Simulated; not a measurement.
# STM images of two layers of 1T-CdF₂

Constant-current images of two layers of 1T-CdF₂, simulated with PBE-D4, 24 × 24 k-points in the plane, at a sample bias of −2 V and +2 V. Heights count from the topmost atom.

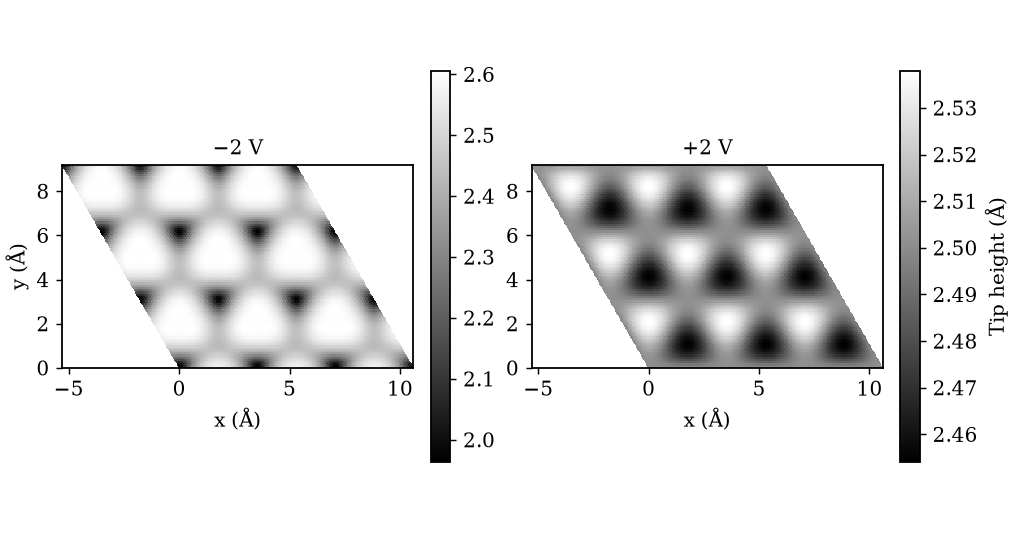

At −2 V, where electrons tunnel out of filled states of the sample, the tip stands highest 0.5 Å beside an F atom of the outermost layer, and its height varies by 0.64 Å. At +2 V, where electrons tunnel into empty states of the sample, the tip stands highest over an F atom of the outermost layer, and its height varies by 0.08 Å. The images rest on the density of states at the tip's centre (Tersoff–Hamann), without a real tip's shape or forces. The sheet is a model: the run doesn't tell whether it can be made.

Cost of the run (SCF and DOS, PBE-D4, CdF2, 6 atoms, k-mesh 24×24×1, cutoff 600 eV): 27 s of wall time on 4 threads of Intel Xeon 6975P-C (Granite Rapids), shared host.
